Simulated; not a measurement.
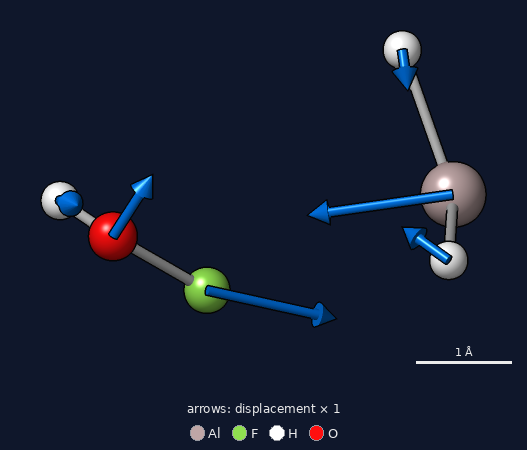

A relaxation of AlH3OF (multiplicity 2). The starting structure is drawn; blue arrows show the displacements, at their true length. The two geometries are superimposed by the best rigid fit.

The picture is a ball-and-stick view, seen at a tilt.

The run was meant to prepare an end point of a later path (reaction) calculation, from a guessed geometry; whether the relaxed structure still is that end point isn't judged here.

The calculation used an electronic-structure code, UKS PBE/def2-SVP. Set-up: collinear spin; force threshold 0.03 eV/Å; at most 50 steps.

Question: What did the optimiser do to the structure, and how much energy did it gain?

Answer: The Al atom moves most after the best rigid fit: 1.57 Å. Largest moves by element: Al 1.57 Å, F 1.54 Å, O 0.85 Å, H 0.67 Å. Among the contacts that change: Al–O 3.609 → 1.715 Å, F–O 1.347 → 2.971 Å, Al–F 2.882 → 1.681 Å, Al–H 1.618 → 1.692 Å. New bonds form, among them: Al–F (2.88 → 1.68 Å), Al–O (3.61 → 1.71 Å). Bonds break, among them: F–O (1.35 → 2.97 Å). Bond angles that change, for instance: H–Al–H 118.4° → 67.1°. After 20 geometry steps the energy has fallen by 148.6 kcal/mol. Largest force component: 3 eV/Å at the start, 0.013 eV/Å at the end.

Limits of the set-up: the start holds two separate molecules, 2.9 Å apart at their closest, whose relative position is a soft coordinate and is computed without a dispersion correction.

Cost: the PBE/def2-SVP relaxation behind this (6 atoms in its input) needed 58 s of wall time on one thread of Arm Neoverse V1, with a peak memory of 0.15 GiB. Command: `dft run input.yaml --threads 1 --pin off --max-ram 2048MiB --backend cpu --events-out ev --progress --plain --runs-dir out`. The host was shared with other jobs. The program was a development build.
